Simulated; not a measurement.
# Where Sr sits on Pd(111)

Sr atoms on one face of a Pd(111) slab of four planes, one for every four atoms of the outermost plane. The atoms were relaxed with LDA. Deeper planes are drawn paler.

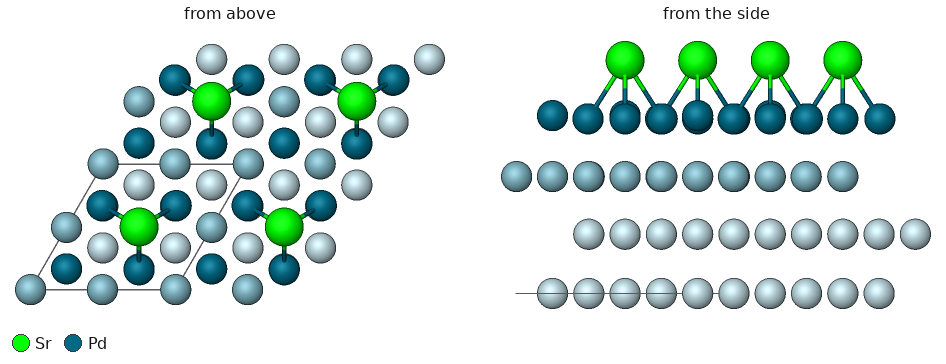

Each Sr sits in a hollow between three atoms, 2.19 Å above the outermost plane of Pd, with Sr–Pd distances of 2.75 Å. An atom of the second plane lies straight below, which makes it the hcp hollow. Whether another site would be lower in energy isn't told by this run.

Cost of the run (relaxation of atoms and DOS, LDA, SrPd16, 17 atoms, k-mesh 6×6×1, cutoff 420 eV): 5.1 min of wall time on 4 threads of Arm Neoverse V1, shared host.
